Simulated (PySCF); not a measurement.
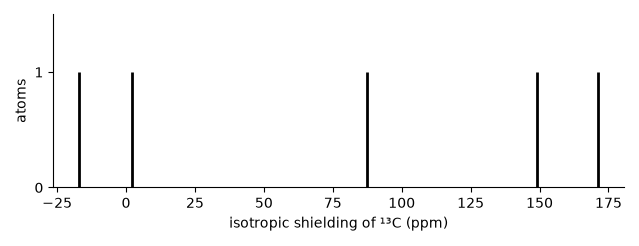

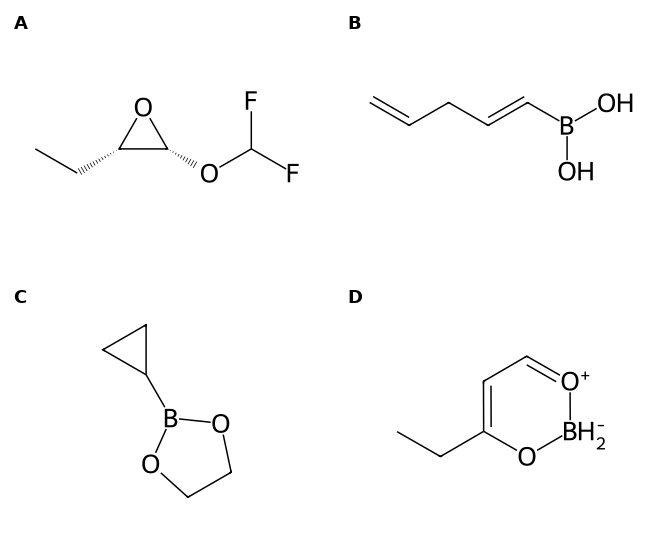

The sticks are computed shieldings of one of the molecules, for one fixed geometry (GFN2-xTB) with near-equal lines merged to their mean. Low shielding means a high chemical shift. Method: GIAO PBE0/pcSseg-1 NMR shielding, non-relativistic, gas phase (PySCF 2.14.0).

**Match the spectrum to a structure.**

D, `CCC1=CC=[O+][BH2-]O1`. Its 5 C atoms give lines at −17.0, 2.2, 87.5, 149.1, 171.1 ppm.

The geometry is semi-empirical. Around B such bond lengths and angles can be off by a tenth of an ångström or more and by several degrees, and values that hang on the shape move with them.

Timing: 4 timed runs behind this (PBE0/pcSseg-1 NMR shielding; inputs of 17 atoms) took 56 s to 1.7 min of wall time each, on one thread of Intel Xeon at 2.5 GHz or Intel Xeon at 2.7 GHz. The hosts were shared with other jobs.
